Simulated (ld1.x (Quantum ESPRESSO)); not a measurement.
**Os: pseudopotential generation (part 2 of 2)**

Continued. System: osmium (Os, Z = 76), core [Kr] 4d10 4f14 5s2, reference valence 5p6 5d7 6s1 6p0, valence charge 14. Method: TM potential, LDA (PZ), scalar-relativistic, made with ld1.x (Quantum ESPRESSO) 7.5.

### Output of the test run (extracts), continued
```
     ---------------------- Testing the pseudopotential ----------------------

     Os
     scalar relativistic calculation

     atomic number is 76.00   valence charge is 14.00
     dft =PZ   lsd =0 sic =0 latt =0  beta=0.20 tr2=1.0E-14
     mesh =1275 r(mesh) =  98.91557 xmin = -7.00 dx = 0.01250

     n l     nl             e AE (Ry)        e PS (Ry)    De AE-PS (Ry)
     2 1     5P   1( 6.00)       -4.06408       -1.25324       -2.81084  !
     3 2     5D   1( 5.00)       -0.72330       -0.28502       -0.43828  !
     1 0     6S   1( 2.00)       -0.61112       -0.61112        0.00000
     3 1     6P   1( 1.00)       -0.18842       -0.24917        0.06075  !

     eps = 9.0E-15  iter = 25

     Etot =  -34487.592877 Ry,  -17243.796439 Ha, -469227.605242 eV
     Etotps =   -10.415999 Ry,      -5.207999 Ha,    -141.716882 eV
     dEtot_ae =       0.425596 Ry
     dEtot_ps =     119.144262 Ry,   Delta E=    -118.718665 Ry

     Ekin =     -10.415999 Ry,      -5.207999 Ha,    -141.716882 eV
     Encl =       0.000000 Ry,       0.000000 Ha,       0.000000 eV
     Ehrt =       0.000000 Ry,       0.000000 Ha,       0.000000 eV
     Ecxc =       0.000000 Ry,       0.000000 Ha,       0.000000 eV

     ---------------------- End of pseudopotential test ----------------------

     ---------------------- Testing the pseudopotential ----------------------

     Os
     scalar relativistic calculation

     atomic number is 76.00   valence charge is 14.00
     dft =PZ   lsd =1 sic =0 latt =0  beta=0.20 tr2=1.0E-14
     mesh =1275 r(mesh) =  98.91557 xmin = -7.00 dx = 0.01250

     n l     nl             e AE (Ry)        e PS (Ry)    De AE-PS (Ry)
     2 1     5P   1( 3.00)       -3.62757       -3.64032        0.01274  !
     3 2     5D   1( 5.00)       -0.40924       -0.41501        0.00577  !
     1 0     6S   1( 1.00)       -0.45641       -0.45768        0.00127
     3 1     6P   1( 0.00)       -0.09982       -0.09947       -0.00035
     2 1     5P   2( 3.00)       -3.52359       -3.50125       -0.02234  !
     3 2     5D   2( 2.00)       -0.28218       -0.27049       -0.01169  !
     1 0     6S   2( 0.00)       -0.35490       -0.35220       -0.00269
     3 1     6P   2( 0.00)       -0.05024       -0.05042        0.00017

     eps = 2.1E-15  iter = 16

     Etot =  -34488.137500 Ry,  -17244.068750 Ha, -469235.015206 eV
     Etotps =  -129.693495 Ry,     -64.846747 Ha,   -1764.569890 eV
     dEtot_ae =      -0.119026 Ry
     dEtot_ps =      -0.133235 Ry,   Delta E=       0.014208 Ry

     Ekin =      51.032683 Ry,      25.516342 Ha,     694.335028 eV
     Encl =    -259.975459 Ry,    -129.987729 Ha,   -3537.146314 eV
     Ehrt =     109.789842 Ry,      54.894921 Ha,    1493.766896 eV
     Ecxc =     -14.756732 Ry,      -7.378366 Ha,    -200.775572 eV
     Epseu=     -15.783828 Ry,      -7.891914 Ha,    -214.749927 eV

     ---------------------- End of pseudopotential test ----------------------

     ---------------------- Testing the pseudopotential ----------------------

     Os
     scalar relativistic calculation

     atomic number is 76.00   valence charge is 14.00
     dft =PZ   lsd =1 sic =0 latt =0  beta=0.20 tr2=1.0E-14
     mesh =1275 r(mesh) =  98.91557 xmin = -7.00 dx = 0.01250

     n l     nl             e AE (Ry)        e PS (Ry)    De AE-PS (Ry)
     2 1     5P   1( 3.00)       -3.80510       -3.83056        0.02546  !
     3 2     5D   1( 5.00)       -0.53453       -0.54497        0.01044  !
     1 0     6S   1( 1.00)       -0.50314       -0.50464        0.00150
     3 1     6P   1( 0.00)       -0.11608       -0.11665        0.00057
     2 1     5P   2( 3.00)       -3.66315       -3.63887       -0.02428  !
     3 2     5D   2( 1.00)       -0.38494       -0.37033       -0.01461  !
     1 0     6S   2( 1.00)       -0.42209       -0.41706       -0.00503  !
     3 1     6P   2( 0.00)       -0.08662       -0.08681        0.00019

     eps = 5.4E-15  iter = 21

     Etot =  -34488.193224 Ry,  -17244.096612 Ha, -469235.773365 eV
     Etotps =  -129.758840 Ry,     -64.879420 Ha,   -1765.458953 eV
     dEtot_ae =      -0.174750 Ry
     dEtot_ps =      -0.198579 Ry,   Delta E=       0.023830 Ry

     Ekin =      49.419638 Ry,      24.709819 Ha,     672.388434 eV
     Encl =    -257.426962 Ry,    -128.713481 Ha,   -3502.472246 eV
     Ehrt =     107.868973 Ry,      53.934487 Ha,    1467.632145 eV
     Ecxc =     -14.562640 Ry,      -7.281320 Ha,    -198.134810 eV
     Epseu=     -15.057849 Ry,      -7.528925 Ha,    -204.872476 eV

     ---------------------- End of pseudopotential test ----------------------
```

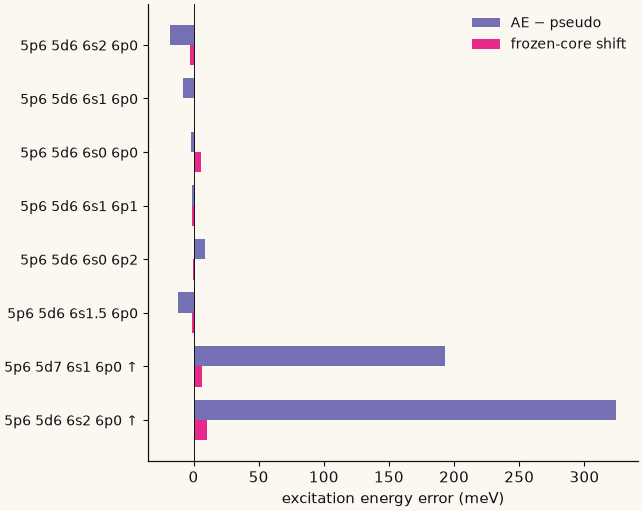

Errors, all-electron minus pseudo, of the energies of valence configurations relative to the unpolarised reference 5p6 5d7 6s1 6p0. An arrow marks spin-polarised runs filled by Hund’s rule. The frozen-core shift is the all-electron excitation energy with the core held at its reference shape less the relaxed one. Not all tests gave a result: 1 of 9 tests not solved.

- Worst configuration: 5p6 5d6 6s2 6p0 ↑ (neutral): the error is +324 meV on an all-electron energy of -2.38 eV relative to the reference, or 14 %.
- Configurations within 10 meV and within 50 meV: 4 and 6 of 8.
- Errors in meV: 5p6 5d6 6s2 6p0: -18; 5p6 5d6 6s1 6p0: -7.7; 5p6 5d6 6s0 6p0: -2.2; 5p6 5d6 6s1 6p1: -1.4; 5p6 5d6 6s0 6p2: +9.0; 5p6 5d6 6s1.5 6p0: -12; 5p6 5d7 6s1 6p0 ↑: +193; 5p6 5d6 6s2 6p0 ↑: +324. The potential isn't sound: its ghost test gives ghost state below the valence levels: s at -21.5 eV.

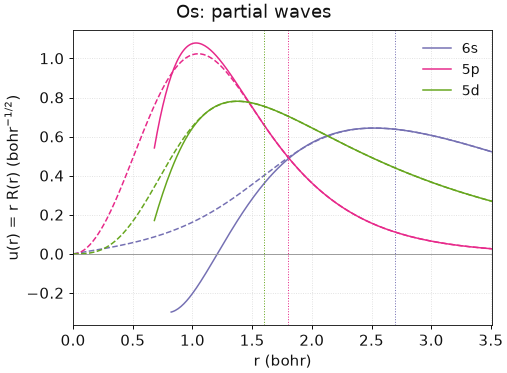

Partial waves u(r) = r R(r), all-electron (solid) and pseudo (dashed). Dotted lines mark the matching radii. The innermost oscillations of some all-electron curves aren't drawn. Pseudo-waves: 6s has no node; 5p has no node; 5d has no node.

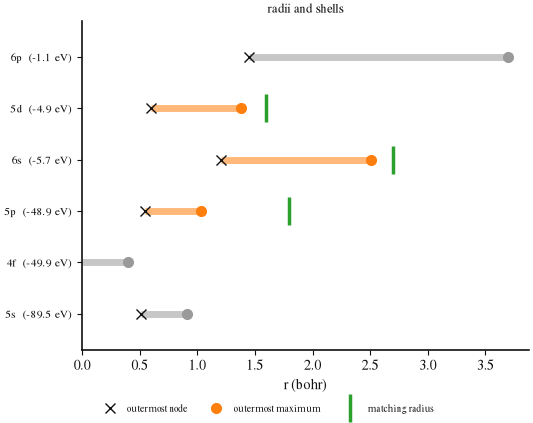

Outer shells of the all-electron reference atom: each bar runs from the outermost node (or the nucleus) to the outermost maximum of u(r); the tick is the radius chosen for the pseudo-wave. Shells without a tick have no pseudo-wave of their own. Levels, nodes and maxima are from ld1.x, scalar-relativistic.

- Radii against the shells: 5p: 1.80 bohr, outside the maximum; 6s: 2.70 bohr, outside the maximum; 5d: 1.60 bohr, outside the maximum.

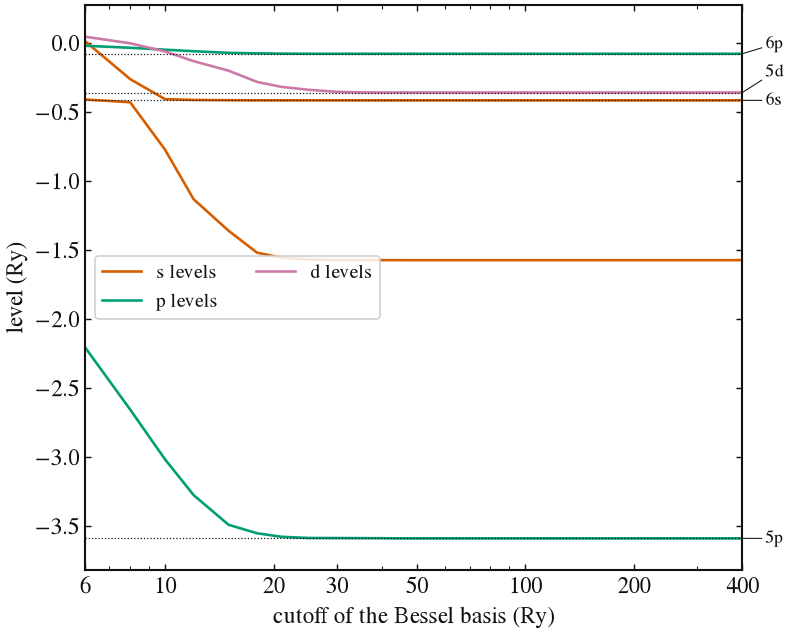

The pseudo-atom Hamiltonian at the reference potential is diagonalised in spherical Bessel functions (20 bohr box) up to the cutoff. Curves: the lowest levels of each channel that holds a bound state. Dotted lines: the all-electron valence levels.

- Ghost states: ghost state below the valence levels: s at -21.5 eV. A ghost is a state of the pseudo-atom that lies below a valence level of its channel, or is bound in a channel without one, and matches no all-electron valence level; bound levels above the valence ones can be real empty states. In Ry: s -1.58.
- Onset of the ghost: the lowest s curve lies clearly below the lowest valence level of its channel from about 10 Ry on and ends at -1.58 Ry.
- All-electron valence levels: 6s: -0.42 Ry; 5p: -3.6 Ry; 6p: -0.08 Ry; 5d: -0.36 Ry.

Outcome of the run: generated, with a ghost state.

The calculation behind this took 6.1 s of wall time on one thread (processor not recorded).
